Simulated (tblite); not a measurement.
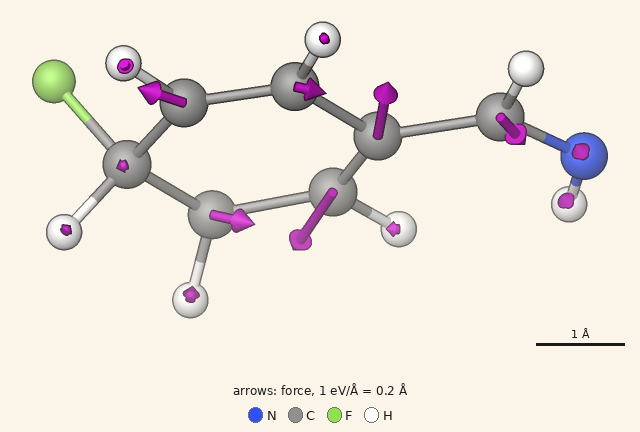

Starting geometry of C7H7FN (multiplicity 2) with the computed forces as purple arrows. A ball-and-stick model, seen from a free direction.

Computed with GFN2-xTB geometry optimisation, gas phase (tblite). 

Q: Is this structure relaxed? If not, where do the atoms go?

A: It isn't relaxed: the largest force vector, on a C atom, is 6.63 eV/Å. The final displacements have little in common with the starting forces (cosine between the two patterns 0.23). The atom that moves furthest after the best rigid fit is an H atom (0.64 Å). Largest moves by element: H 0.64 Å, F 0.40 Å, N 0.14 Å, C 0.12 Å. Among the contacts that change: C–C 1.304 → 1.421 Å, C–C 1.446 → 1.348 Å, C–C 1.304 → 1.348 Å, C–C 1.456 → 1.421 Å. Bond angles that change, for instance: C–C–C 129.9° → 122.0°, C–C–C 129.3° → 121.6°, C–N–H 122.8° → 115.1°. After 83 geometry steps the energy has fallen by 1.119 eV.

Run time: the GFN2-xTB geometry optimisation behind this (16 atoms in its input) took 0.43 s (wall time) on one thread of Arm Neoverse V2, with a peak memory of 0.18 GiB. The host was shared with other jobs.
